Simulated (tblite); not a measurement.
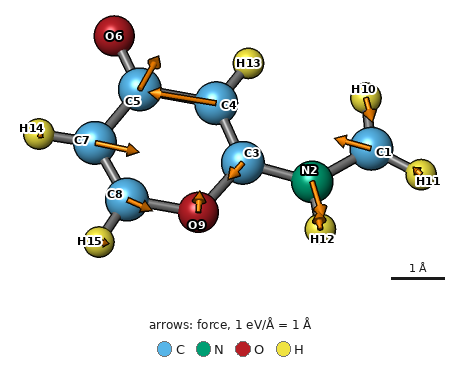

Starting geometry of C6H6NO2 (multiplicity 2) with the computed forces as orange arrows. A ball-and-stick model, seen at a tilt.

Level of theory: tblite, GFN2-xTB geometry optimisation, gas phase. 

What follows when this structure is relaxed?

Answer. It isn't relaxed: the largest force vector, on C4, is 1.34 eV/Å. The final displacements follow the starting forces only in part (cosine between the two patterns 0.54). The energy falls by 0.140 eV in 28 geometry steps. The atom that moves furthest after the best rigid fit is H10 (0.081 Å). By element the largest moves are H 0.081 Å, C 0.070 Å, N 0.047 Å, O 0.044 Å. Some distances before and after: C4–C5 1.471 → 1.442 Å, C3–O9 1.397 → 1.368 Å, C8–O9 1.374 → 1.352 Å, C1–H10 1.084 → 1.068 Å. Bond angles that change, for instance: C4–C5–C7 117.5° → 112.9°, C5–C7–C8 117.3° → 121.0°, C8–C7–H14 124.0° → 120.9°. Cost: 0.17 s on 1 thread of Arm Neoverse V1 (shared host).
